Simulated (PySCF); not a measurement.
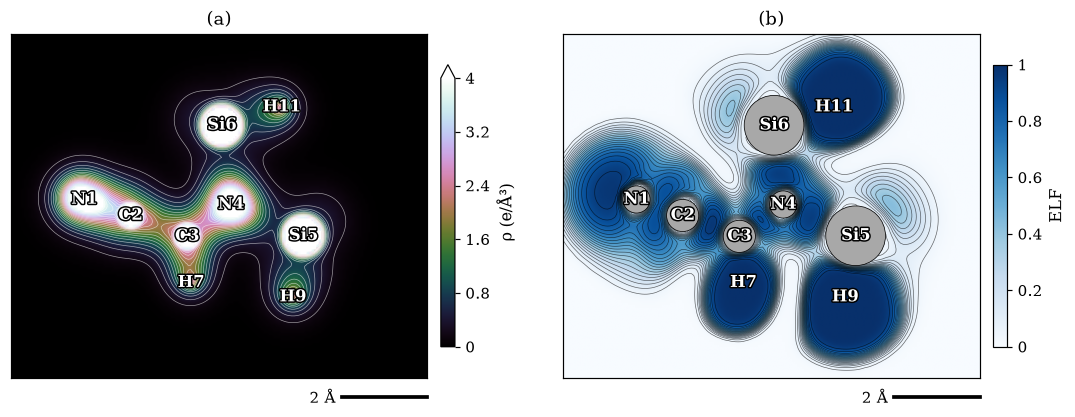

Figure. C₂H₇N₂Si₂ (SMILES N#CC=[N+]([SiH3])[SiH3]) (charge +1). (a) total electron density; (b) ELF on the plane of atoms N4, Si6 and H11. Grey discs cover the atomic cores in the ELF map.

Geometry: GFN2-xTB, coordinate held.

The calculation used PySCF, BHandHLYP/pcSseg-1, SCF density, in a benzene solvent model, non-relativistic.

Input file:

```
{"job": {"kind": "nmr", "xc": "BHandHLYP", "basis": "pcSseg-1", "solvent": "benzene", "every": 1, "pop": false}, "charge": 1, "multiplicity": 1}
N      3.219331     0.929062     0.393854
C      2.077266     1.004393     0.424622
C      0.667664     1.123241     0.468008
N     -0.129868     0.144342     0.319858
Si    -1.957942     0.398302     0.398424
Si     0.563207    -1.564860     0.018113
H      0.300003     2.132957     0.641771
H     -2.290174    -0.475424     1.515076
H     -2.091734     1.829427     0.647142
H     -2.344028    -0.051214    -0.931689
H     -0.668516    -2.328626    -0.110009
H      1.335070    -1.792080     1.231971
H      1.325362    -1.363848    -1.206367
```

Command:

```sh
OMP_NUM_THREADS=1 python ens_run.py task.json out
```

Q: Read the bonding off the picture.

A: The section cuts through N, C, Si and H sites.
C–N (1.14 Å): the density is about 3.6 e/Å³ at the midpoint; the ELF peaks at about 0.85 between the atoms: a short, multiple covalent bond.
C–C (1.42 Å): ρ at the midpoint is about 2 e/Å³; the ELF peaks at about 1 between the atoms, as expected for a covalent bond.
Si–N (1.85 Å): ρ is about 0.86 e/Å³ halfway; the ELF peaks at about 0.95 between the atoms, as expected for a polar covalent bond.
C–H (1.09 Å): ρ at the midpoint is about 2.2 e/Å³; the ELF climbs to about 1 towards the hydrogen, as it does in any bond to H; a covalent bond by its length.
C–N (1.27 Å): ρ is about 2.8 e/Å³ halfway; the ELF peaks at about 0.90 between the atoms: a multiple bond.
The ELF also peaks beside N1, away from the bonds: lone-pair regions.

Timing: the BHandHLYP/pcSseg-1 NMR shielding run behind this (13 atoms in its input) took 31 s of wall time on one thread of Intel Xeon Platinum 8488C, with a peak memory of 0.81 GiB. The host was shared with other jobs, which can slow a run.
